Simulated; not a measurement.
## Run report: Gd2SO2, single-point calculation

Gd2SO2 (P-3m1, 5 atoms in the cell), set up with DFT, PBE, plane waves, PAW, Ueff = 6 eV on Gd f.

The structure was built on a prototype by a generator; it need not be a known phase.

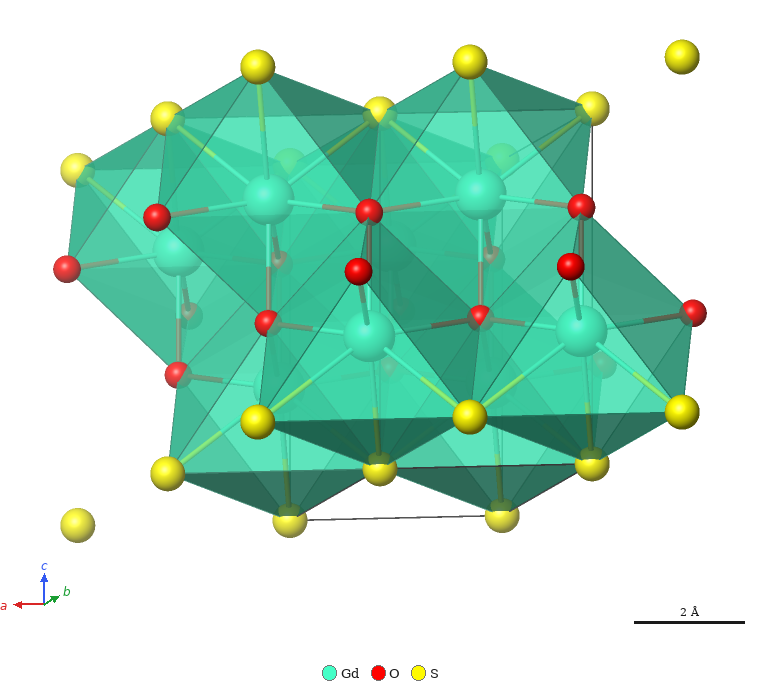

Figure 1. The input geometry (polyhedral view of the cell of the calculation, repeated 2 × 2 × 1, seen at an oblique angle; polyhedra are completed across the faces of the cell).

## The input
```yaml
crystal:
  lattice:
    - [3.878408804897, -2.886751271818e-11, 0.0]
    - [-1.939204402424, 3.358800551317, 0.0]
    - [0.0, 0.0, 6.7088700539]
  atoms:
    - { symbol: Gd, position: [0.3333333333333, 0.6666666666667, 0.2812090933], spin: 7.0 }
    - { symbol: Gd, position: [0.6666666666667, 0.3333333333333, 0.7187909067], spin: 7.0 }
    - { symbol: O, position: [0.3333333333333, 0.6666666666667, 0.6294513057] }
    - { symbol: O, position: [0.6666666666667, 0.3333333333333, 0.3705486943] }
    - { symbol: S, position: [0.0, 0.0, 0.0] }
basis:
  ecutwfc: 420
  ecutrho_ratio: 4
kpoints:
  mp_grid: { grid: [6, 6, 4] }
hamiltonian:
  xc: pbe
  hubbard: { sites: [{ species: Gd, l: f, u_eff: 6.0 }] }
scf:
  occupations: { method: gaussian, width: 0.05 }
  max_iter: 60
output:
  forces: true
  stress: true
magnetization:
  Spin_polarized: true
```

Run on 4 threads of Arm Neoverse V2, 24 GiB of memory available, shared host.

Launched with:
```bash
dft run input.yaml --threads 4 --pin off --max-ram 8192MiB --backend cpu --events-out ev --progress --plain --runs-dir out
```

## What the program printed
```
Error: YAML parse error: error: line 27 column 3: unknown field `Spin_polarized`, expected one of spin_polarized, noncollinear, spin_orbit, initial_magnetization, per_species, retry_lost_moments, magnetic_field, spin_locking, spin_spiral
  --> <input>:27:3
   |
25 |   stress: true
26 | magnetization:
27 |   Spin_polarized: true
   |   ^ unknown field `Spin_polarized`, expected one of spin_polarized, noncollinear, spin_orbit, initial_magnetization, per_species, retry_lost_moments, magnetic_field, spin_locking, spin_spiral
```

## Outcome

- outcome: refused by the program
- space group (tolerance 0.01 Å): P-3m1 (164)

A setting was made wrong on purpose: a misspelt key (`magnetization.spin_polarized`). The program refused the input: “YAML parse error: error: line 27 column 3: unknown field `Spin_polarized`, expected one of spin_polarized, noncollinear, spin_orbit, initial_magnetization, per_species, retry_lost_moments, magnetic_field, spin_locking, spin_spiral --> <input>:27:3 | 25 | stress: true 26 | magnetization: 27 | Spin_polarized: true | ^ …”
